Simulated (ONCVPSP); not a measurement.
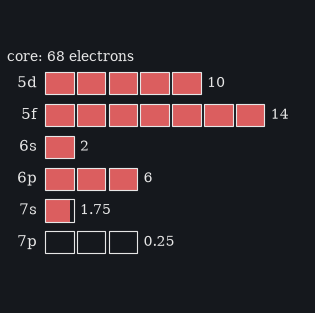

The valence shells of the reference configuration: a box for each of the 2l + 1 orbitals, shaded by the share of the shell that is filled, with the electron count at the right.

# Pseudopotential generation for No

Nobelium (No, Z = 102), core [Xe] 4f14, reference valence 5d10 5f14 6s2 6p6 7s1.75 7p0.25, valence charge 34. Computed at this level: ONCV potential, PBE, scalar-relativistic, made with ONCVPSP 4.0.1.

The input:
```
# ATOM AND REFERENCE CONFIGURATION
# atsym  z   nc   nv     iexc    psfile
  No 102.00   12    6        4      upf
#
#   n    l    f
    1    0    2.00
    2    0    2.00
    2    1    6.00
    3    0    2.00
    3    1    6.00
    3    2   10.00
    4    0    2.00
    4    1    6.00
    4    2   10.00
    4    3   14.00
    5    0    2.00
    5    1    6.00
    5    2   10.00
    5    3   14.00
    6    0    2.00
    6    1    6.00
    7    0    1.75
    7    1    0.25
#
# PSEUDOPOTENTIAL AND OPTIMIZATION
# lmax
    3
#
#   l,   rc,      ep,       ncon, nbas, qcut
    0    2.15    0.00    5    9    5.50
    1    2.40    0.00    4    8    5.60
    2    1.15    0.00    4    9   16.30
    3    1.45    0.00    4    8   13.50
#
# LOCAL POTENTIAL
# lloc, lpopt,  rc(5),   dvloc0
    4    2    1.15    6.00
#
# VANDERBILT-KLEINMAN-BYLANDER PROJECTORs
# l, nproj, debl
    0    2    3.10
    1    2    0.90
    2    2    1.70
    3    2    2.40
#
# MODEL CORE CHARGE
# icmod, fcfact, rcfact
    1    0.50    0.00
#
# LOG DERIVATIVE ANALYSIS
# epsh1, epsh2, depsh
   -7.00    5.00    0.04
#
# OUTPUT GRID
# rlmax, drl
    6.00    0.01
#
# TEST CONFIGURATIONS
# ncnf
    4
# nvcnf
#   n    l    f
    6
    5    2   10.00
    5    3   14.00
    6    0    2.00
    6    1    6.00
    7    0    2.00
    7    1    0.00
#
    6
    5    2   10.00
    5    3   14.00
    6    0    2.00
    6    1    6.00
    7    0    1.00
    7    1    0.00
#
    6
    5    2   10.00
    5    3   14.00
    6    0    2.00
    6    1    6.00
    7    0    0.00
    7    1    0.00
#
    6
    5    2   10.00
    5    3   14.00
    6    0    2.00
    6    1    6.00
    7    0    0.00
    7    1    1.00
#
```

Hardware: 1 CPU thread, shared host.

Run as:
```bash
oncvpsp.x < No.dat > No.out
```

Log (extracts):
```
ONCVPSP  (Optimized Norm-Conservinng Vanderbilt PSeudopotential)
scalar-relativistic version 4.0.1

#   n    l    f        energy (Ha)
    1    0    2.00    -5.5298836E+03
    2    0    2.00    -1.0773204E+03
    2    1    6.00    -8.5455964E+02
    3    0    2.00    -2.8048430E+02
    3    1    6.00    -2.2015824E+02
    3    2   10.00    -1.7666571E+02
    4    0    2.00    -7.5467943E+01
    4    1    6.00    -5.5890947E+01
    4    2   10.00    -3.9313276E+01
    4    3   14.00    -2.2765038E+01
    5    0    2.00    -1.7433342E+01
    5    1    6.00    -1.1130840E+01
    5    2   10.00    -5.4042358E+00
    5    3   14.00    -2.3277452E-01
    6    0    2.00    -2.3729395E+00
    6    1    6.00    -9.6148394E-01
    7    0    1.75    -1.6450396E-01
    7    1    0.25    -3.8291876E-02

Reference configufation results
  iterations    42
  all-electron total energy (Ha)   -3.65924584D+04

Begin loop to  construct optimized pseudo wave functions
and semi-local pseudopoentials for all angular momenta

Calculating optimized projector #   1

 for l=   0

    Fraction of norm inside rc  0.979871
    Optimizing pswf for qcut=   5.50 a_B^-1,  ecut=  15.15 Ha
    Residual kinetic energy error=  7.16D-05 Ha

    Energy error per electron        Cutoff
         Ha          eV             Ha
         0.01000     0.27211        8.73
         0.00100     0.02721       12.08
         0.00010     0.00272       14.75
         0.00001     0.00027       45.58

Calculating optimized projector #   2

 for l=   0

    Fraction of norm inside rc  0.085174
    Optimizing pswf for qcut=   5.50 a_B^-1,  ecut=  15.15 Ha
    Residual kinetic energy error=  4.71D-05 Ha

    Energy error per electron        Cutoff
         Ha          eV             Ha
         0.01000     0.27211        4.22
         0.00100     0.02721       11.05
         0.00010     0.00272       14.18
         0.00001     0.00027       30.93

Calculating optimized projector #   1

 for l=   1

    Fraction of norm inside rc  0.925626
    Optimizing pswf for qcut=   5.61 a_B^-1,  ecut=  15.72 Ha
    Residual kinetic energy error=  3.17D-07 Ha

    Energy error per electron        Cutoff
         Ha          eV             Ha
         0.01000     0.27211        5.41
         0.00100     0.02721        6.93
         0.00010     0.00272        8.54
         0.00001     0.00027       11.52

Calculating optimized projector #   2

 for l=   1

    Fraction of norm inside rc  0.020285
    Optimizing pswf for qcut=   5.61 a_B^-1,  ecut=  15.72 Ha
    Residual kinetic energy error=  2.21D-07 Ha

    Energy error per electron        Cutoff
         Ha          eV             Ha
         0.01000     0.27211        3.04
         0.00100     0.02721        4.94
         0.00010     0.00272        6.55
         0.00001     0.00027       10.63

WARNING wellstate: negative energy specified for n= 6 l=  2
WARNING scattering state with energy  0.25000000
WARNING will be used for the first projector

   Wellstate for l =  2  n =  6
     eigenvalue =   0.2500
     asymptotic potential =   0.7500
     half-point radius =  2.7593

Calculating optimized projector #   1

 for l=   2

    Fraction of norm inside rc  0.948545
    Optimizing pswf for qcut=  16.30 a_B^-1,  ecut= 132.92 Ha
    Residual kinetic energy error=  1.28D-08 Ha

    Energy error per electron        Cutoff
         Ha          eV             Ha
         0.01000     0.27211       59.06
         0.00100     0.02721       72.58
         0.00010     0.00272       84.96
         0.00001     0.00027       95.97

Calculating optimized projector #   2

 for l=   2

    Fraction of norm inside rc  0.056956
    Optimizing pswf for qcut=  16.30 a_B^-1,  ecut= 132.92 Ha
    Residual kinetic energy error=  2.46D-09 Ha

    Energy error per electron        Cutoff
         Ha          eV             Ha
         0.01000     0.27211       47.17
         0.00100     0.02721       60.61
         0.00010     0.00272       72.11
         0.00001     0.00027       81.31

   Wellstate for l =  3  n =  7
     eigenvalue =   2.1672
     asymptotic potential =   2.6672
     half-point radius =  3.8158

Calculating optimized projector #   1

 for l=   3

    Fraction of norm inside rc  0.826149
    Optimizing pswf for qcut=  13.51 a_B^-1,  ecut=  91.24 Ha
    Residual kinetic energy error=  1.52D-07 Ha

    Energy error per electron        Cutoff
         Ha          eV             Ha
         0.01000     0.27211       56.00
         0.00100     0.02721       66.22
         0.00010     0.00272       73.77
         0.00001     0.00027       80.12

Calculating optimized projector #   2

 for l=   3

    Fraction of norm inside rc  0.057376
    Optimizing pswf for qcut=  13.51 a_B^-1,  ecut=  91.24 Ha
    Residual kinetic energy error=  6.36D-08 Ha

    Energy error per electron        Cutoff
         Ha          eV             Ha
         0.01000     0.27211       49.71
         0.00100     0.02721       61.72
         0.00010     0.00272       71.57
         0.00001     0.00027       79.04

Construct Vanderbilt / Kleinmman-Bylander projectors

B matrix Hermiticity error, ll=   0
   1   2    2.6990E-04

  Orthonormal projector coefficients  5.1858E+00  1.8882E+00

B matrix Hermiticity error, ll=   1
   1   2    4.5547E-05

  Orthonormal projector coefficients  3.5202E+00  1.0867E+00

B matrix Hermiticity error, ll=   2
   1   2    1.8023E-03

  Orthonormal projector coefficients -1.7286E+01 -4.3157E+00

B matrix Hermiticity error, ll=   3
   1   2   -4.7752E-04

  Orthonormal projector coefficients -1.7605E+01 -5.0019E+00

Model core correction analysis
  based on d2Exc/dn_idn_j

d2excae - all-electron derivatives

   -2.539328D-02   -1.621874D-02   -7.943893D-03   -3.603808D-03
   -5.061915D-04   -1.274766D-04
   -1.621886D-02   -1.538233D-02   -1.416021D-02   -9.892167D-03
   -9.386218D-04   -2.357715D-04
   -7.943869D-03   -1.415161D-02   -2.134589D-02   -1.631588D-02
   -9.794774D-04   -3.958375D-04
   -3.604097D-03   -9.887285D-03   -1.634482D-02   -1.905182D-02
   -1.660177D-03   -2.882745D-04
   -5.070058D-04   -1.066942D-03   -1.106960D-03   -2.170077D-03
   -1.110234D-03    6.131822D-07
   -1.275556D-04   -2.534976D-04   -4.101801D-04   -3.568738D-04
   -4.891196D-05   -8.884828D-06

d2excps - pseudofunction derivatives with no core correction

   -3.688436D-02   -1.993358D-02   -1.532111D-02   -6.215573D-03
   -9.950682D-04   -2.247186D-04
   -1.993379D-02   -1.836903D-02   -1.631122D-02   -1.181999D-02
   -1.033592D-03   -2.979287D-04
   -1.532137D-02   -1.630270D-02   -1.790473D-02   -1.488235D-02
   -8.494914D-04   -3.402217D-04
   -6.215910D-03   -1.181515D-02   -1.491127D-02   -1.746828D-02
   -1.667785D-03   -2.478004D-04
   -9.958938D-04   -1.161882D-03   -9.769541D-04   -2.177734D-03
   -1.115415D-03    8.266335D-07
   -2.247992D-04   -3.156511D-04   -3.545600D-04   -3.164050D-04
   -4.871337D-05   -7.624820D-06

rms 2nd derivative error    3.012807E-03

Polynomial model core charge

d2excps - pseudofunction derivatives with core correction

   -2.468698D-02   -1.589941D-02   -1.145643D-02   -5.317314D-03
   -6.980825D-04   -1.887415D-04
   -1.589952D-02   -1.651887D-02   -1.502830D-02   -1.139416D-02
   -9.403429D-04   -2.811817D-04
   -1.145646D-02   -1.501978D-02   -1.667345D-02   -1.450230D-02
   -7.611929D-04   -3.254773D-04
   -5.317621D-03   -1.138931D-02   -1.453122D-02   -1.732312D-02
   -1.643417D-03   -2.424631D-04
   -6.988971D-04   -1.068625D-03   -8.886496D-04   -2.153338D-03
   -1.108533D-03    1.796950D-06
   -1.888209D-04   -2.989029D-04   -3.398147D-04   -3.110637D-04
   -4.774028D-05   -7.422401D-06

rms 2nd derivative error    1.395985E-03

Pseudoatom total energy -525.423345

Diagnostic tests using Vanderbilt-Kleinman-Bylander pseudopotentials
  1 or more projectors used as specified by nproj input data

   l    rcore       rmatch      e in        delta e   norm test  slope test

   0   2.1536938   2.2190846  -2.3729395   0.0000020   1.0002258   1.0002099
   0   2.1536938   2.2190846  -0.1645040   0.0000012   1.0000261   1.0000207

   1   2.4129348   2.4861967  -0.9614839   0.0000002   1.0001266   1.0001273
   1   2.4129348   2.4861967  -0.0382919   0.0000006   1.0000234   1.0000200

   2   1.1560962   1.1911978  -5.4042358  -0.0000327   1.0006449   1.0006632
   2   1.1560962   1.1911978   0.2500000   0.0001599   1.0005897   1.0005897

   3   1.4511664   1.4952270  -0.2327745  -0.0000043   1.0002968   1.0002961
   3   1.4511664   1.4952270   2.1672255   0.0000659   1.0005220   1.0005220

 Testing for bound ghosts
   n   l    E NL Schr. Eq   E Basis Diag.   E Cutoff

   1   0       -2.372937       -2.372916     75.86
   2   0       -0.164503       -0.141900     75.86

   2   1       -0.961484       -0.961432     52.27
   3   1       -0.038291        0.025259     52.27

   3   2       -5.404269       -5.404241    333.59

   4   3       -0.232779       -0.231484    184.85

 Testing for highly-localized positive-energy ghosts
       l    <radius>/rc     E Basis Diag.   E Cutoff

Test configuration 0

   n   l     f        eae           eps        diff
   1   0  2.0000-5529.88361794
   2   0  2.0000-1077.32036194
   2   1  6.0000 -854.55963597
   3   0  2.0000 -280.48430212
   3   1  6.0000 -220.15823813
   3   2 10.0000 -176.66571252
   4   0  2.0000  -75.46794280
   4   1  6.0000  -55.89094718
   4   2 10.0000  -39.31327627
   4   3 14.0000  -22.76503778
   5   0  2.0000  -17.43334157
   5   1  6.0000  -11.13084022
   5   2 10.0000   -5.40423577   -5.40426852   -3.27D-05
   5   3 14.0000   -0.23277452   -0.23277886   -4.34D-06
   6   0  2.0000   -2.37293947   -2.37293746    2.01D-06
   6   1  6.0000   -0.96148394   -0.96148374    1.97D-07
   7   0  1.7500   -0.16450396   -0.16450275    1.21D-06
   7   1  0.2500   -0.03829188   -0.03829132    5.57D-07

    Total energies and differences
      AE_ref= -3.65924584D+04  AE_tst= -3.65924584D+04  dif=  0.00D+00
      PS_ref= -5.25423345D+02  PS_tst= -5.25423345D+02  dif= -1.48D-11
      PSP excitation error=  1.48D-11

Test configuration 1

   n   l     f        eae           eps        diff
   1   0  2.0000-5529.86323149
   2   0  2.0000-1077.30011503
   2   1  6.0000 -854.53939301
   3   0  2.0000 -280.46416750
   3   1  6.0000 -220.13810519
   3   2 10.0000 -176.64557692
   4   0  2.0000  -75.44778052
   4   1  6.0000  -55.87078147
   4   2 10.0000  -39.29311161
   4   3 14.0000  -22.74488631
   5   0  2.0000  -17.41314830
   5   1  6.0000  -11.11061221
   5   2 10.0000   -5.38395006   -5.38382286    1.27D-04
   5   3 14.0000   -0.21236513   -0.21234484    2.03D-05
   6   0  2.0000   -2.35220913   -2.35224552   -3.64D-05
   6   1  6.0000   -0.94089508   -0.94096737   -7.23D-05
   7   0  2.0000   -0.15169702   -0.15169599    1.03D-06

    Total energies and differences
      AE_ref= -3.65924584D+04  AE_tst= -3.65924894D+04  dif= -3.10D-02
      PS_ref= -5.25423345D+02  PS_tst= -5.25454401D+02  dif= -3.11D-02
      PSP excitation error=  2.65D-05

Test configuration 2

   n   l     f        eae           eps        diff
   1   0  2.0000-5530.12175616
   2   0  2.0000-1077.55776377
   2   1  6.0000 -854.79703823
   3   0  2.0000 -280.72106805
   3   1  6.0000 -220.39499648
   3   2 10.0000 -176.90248328
   4   0  2.0000  -75.70478705
   4   1  6.0000  -56.12780583
   4   2 10.0000  -39.55012795
   4   3 14.0000  -23.00182393
   5   0  2.0000  -17.67026527
   5   1  6.0000  -11.36792549
   5   2 10.0000   -5.64158403   -5.64215301   -5.69D-04
   5   3 14.0000   -0.47051223   -0.47067369   -1.61D-04
   6   0  2.0000   -2.61187850   -2.61174296    1.36D-04
   6   1  6.0000   -1.19970850   -1.19950249    2.06D-04
   7   0  1.0000   -0.35988176   -0.35987006    1.17D-05

    Total energies and differences
      AE_ref= -3.65924584D+04  AE_tst= -3.65922364D+04  dif=  2.22D-01
      PS_ref= -5.25423345D+02  PS_tst= -5.25201201D+02  dif=  2.22D-01
      PSP excitation error= -1.61D-04

Test configuration 3

psatom: WARNING lschvkbb convergence error n,l,iter=   3   1   4
ea(ii),et,emin,emax -4.138166E-02 -4.551982E-02 -4.551982E-02 -4.551982E-02
run_config: WARNING for fully non-local PS atom, stg. 1
 WARNING no output for configuration 4

Test configuration 4

   n   l     f        eae           eps        diff
   1   0  2.0000-5530.19288181
   2   0  2.0000-1077.62821268
   2   1  6.0000 -854.86745321
   3   0  2.0000 -280.79102081
   3   1  6.0000 -220.46493995
   3   2 10.0000 -176.97243959
   4   0  2.0000  -75.77490121
   4   1  6.0000  -56.19793493
   4   2 10.0000  -39.62025146
   4   3 14.0000  -23.07188521
   5   0  2.0000  -17.74054097
   5   1  6.0000  -11.43835174
   5   2 10.0000   -5.71224929   -5.71380499   -1.56D-03
   5   3 14.0000   -0.54149713   -0.54176543   -2.68D-04
   6   0  2.0000   -2.68436232   -2.68406943    2.93D-04
   6   1  6.0000   -1.27062984   -1.27001937    6.10D-04
   7   1  1.0000   -0.22550627   -0.22548350    2.28D-05

    Total energies and differences
      AE_ref= -3.65924584D+04  AE_tst= -3.65920625D+04  dif=  3.96D-01
      PS_ref= -5.25423345D+02  PS_tst= -5.25027155D+02  dif=  3.96D-01
      PSP excitation error= -3.07D-04
```

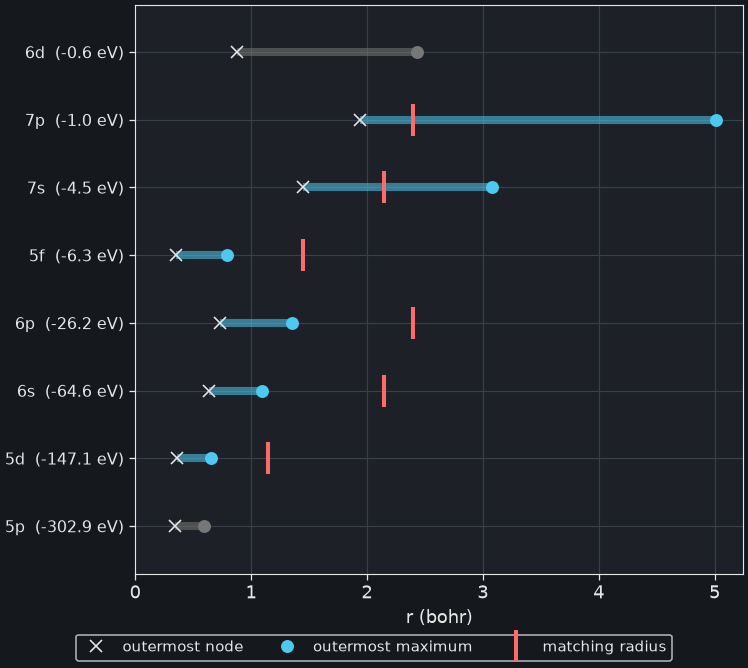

Outer shells of the all-electron reference atom: each bar runs from the outermost node (or the nucleus) to the outermost maximum of u(r); the tick is the radius chosen for the pseudo-wave. Shells without a tick have no pseudo-wave of their own. Levels, nodes and maxima are from ld1.x, scalar-relativistic.

- Radii against the shells: 5d: 1.15 bohr, outside the maximum; 6s: 2.15 bohr, outside the maximum; 6p: 2.40 bohr, outside the maximum; 5f: 1.45 bohr, outside the maximum; 7s: 2.15 bohr, between node and maximum; 7p: 2.40 bohr, between node and maximum.

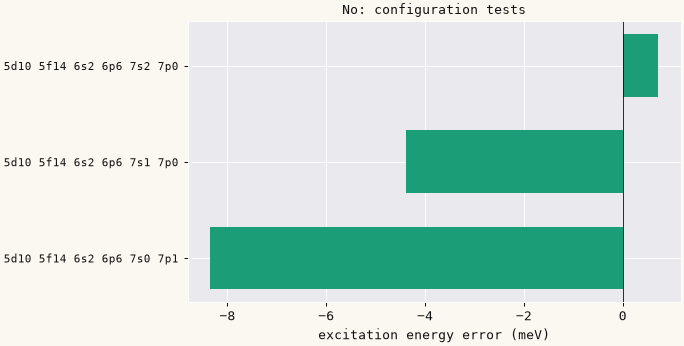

Errors, all-electron minus pseudo, of the energies of valence configurations relative to the unpolarised reference 5d10 5f14 6s2 6p6 7s1.75 7p0.25. Not all tests gave a result: 1 of 4 tests not solved.

- Worst configuration: 5d10 5f14 6s2 6p6 7s0 7p1 (charge +1): the error is -8.4 meV on an all-electron energy of +10.77 eV relative to the reference, or 0.078 %.
- Errors in meV: 5d10 5f14 6s2 6p6 7s2 7p0: +0.7; 5d10 5f14 6s2 6p6 7s1 7p0: -4.4; 5d10 5f14 6s2 6p6 7s0 7p1: -8.4.
- Configurations within 10 meV and within 50 meV: 3 and 3 of 3.

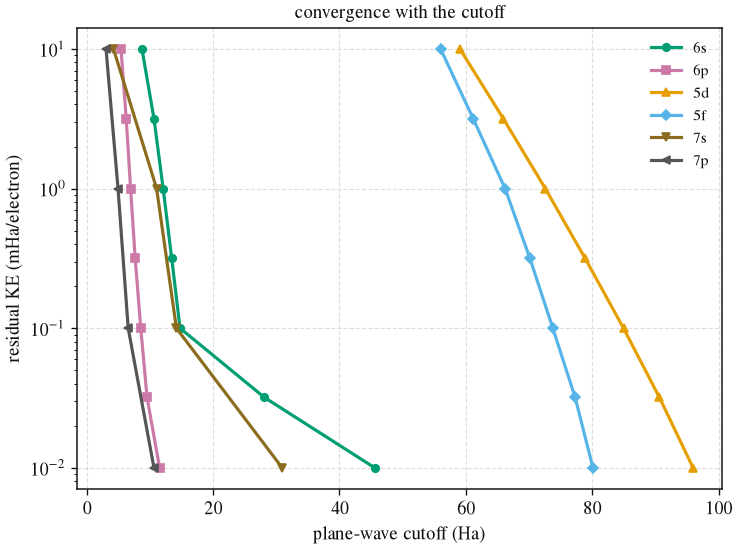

Residual kinetic energy of the pseudo-waves (the first of each channel, and further valence shells) beyond the plane-wave cutoff, as the generator prints it.

- Cutoffs for the occupied states: 73 Ha for 1 mHa and 85 Ha for 0.1 mHa per electron. The first is set by 5d.
- Cutoffs for 1 mHa per electron: 5d: 73 Ha; 5f: 66 Ha; 6s: 12 Ha; 7s: 11 Ha; 6p: 6.9 Ha; 7p: 4.9 Ha.

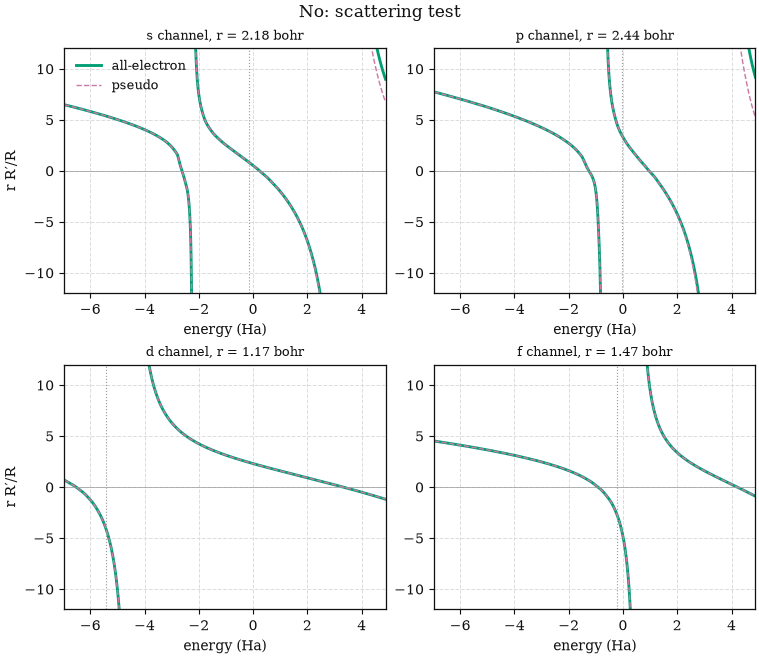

Logarithmic derivatives r R′/R at the test radius against energy, all-electron atom (solid) and pseudo-atom (dashed). Here R(r) is the radial function. The dotted line marks the reference energy of the channel.

- Zeros of the logarithmic derivative: s: all-electron -2.6 and 0.2 Ha, pseudo -2.6 and 0.2 Ha; p: all-electron -1.3 and 0.9 Ha, pseudo -1.3 and 0.9 Ha; d: all-electron -6.5 and 3.3 Ha, pseudo -6.5 and 3.3 Ha; f: all-electron -0.9 and 4.2 Ha, pseudo -0.9 and 4.2 Ha.
- Poles, where the radial function vanishes at the test radius: s: all-electron at -2.2 and 3.4 Ha, pseudo at -2.2 and 3.4 Ha; p: all-electron at -0.7 and 3.6 Ha, pseudo at -0.7 and 3.5 Ha; d: all-electron at -4.5 Ha, pseudo at -4.5 Ha; f: all-electron at 0.5 Ha, pseudo at 0.5 Ha.

Results in brief:

- outcome: generated
- cutoffs needed: 73 Ha and 85 Ha (the cutoffs at which the residual kinetic energy of the hardest occupied pseudo-wave falls to 1 and 0.1 mHa per electron)
- ghost test: no bound ghost flagged; no localised positive-energy state flagged
- configuration tests: 1 of 4 tests not solved
- rms error of d²Exc/dni dnj: 3.01 mHa without and 1.40 mHa with the model core
- largest excitation error among the tests solved: -8.4 meV (all-electron minus pseudo) for 5d10 5f14 6s2 6p6 7s0 7p1
- range over which the phases arctan(r R′/R) at the test radius agree within 0.05 rad (a looser test near the poles than one of phase shifts): s: over the whole range computed; p: up to about 4.6 Ha; d: over the whole range computed; f: over the whole range computed
- wall time: 8 s

Remarks:

Warnings of the program, in the generation or the tests: wellstate: negative energy specified for n= 6 l= 2; psatom: WARNING lschvkbb convergence error n,l,iter= 3 1 4.
